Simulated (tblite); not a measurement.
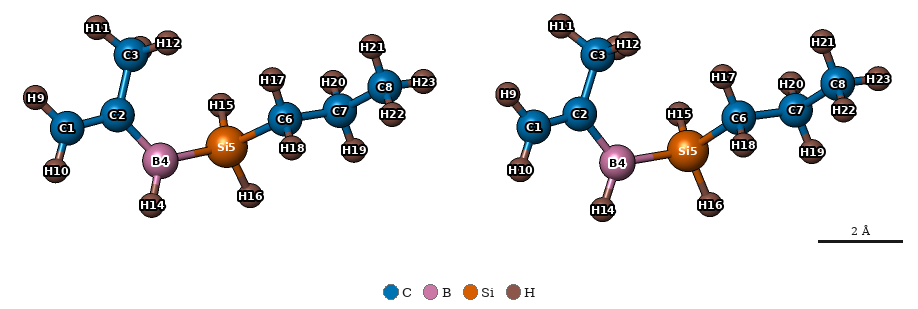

Two geometries of C$_{6}$H$_{15}$BSi, drawn at one scale. One is the start of a relaxation, the other its converged end. A ball-and-stick model, seen at a tilt.

The calculation used GFN2-xTB geometry optimisation, gas phase in tblite. 

Which one is relaxed?

Answer. The left one is the relaxed one. The energy falls by 23.2 kJ/mol in 116 geometry steps. An H atom moves most after the best rigid fit: 0.61 Å. By element the largest moves are H 0.61 Å, B 0.27 Å, C 0.23 Å, Si 0.14 Å. Among the contacts that change: C–Si 1.868 → 1.919 Å, B–C 1.582 → 1.552 Å, C–H 1.117 → 1.089 Å, B–Si 1.940 → 1.959 Å. Among the angles between lasting bonds that change: B–Si–H 109.3° → 116.6°, H–Si–H 109.8° → 103.2°, B–Si–H 109.2° → 115.7°. Among other motions, groups turn about C–C by about 25°, B–Si by about 20°.

The GFN2-xTB geometry optimisation behind this (23 atoms in its input) took 1.7 s (wall time) on one thread of Arm Neoverse N1, with a peak memory of 0.18 GiB. The host was shared with other jobs, which can slow a run.
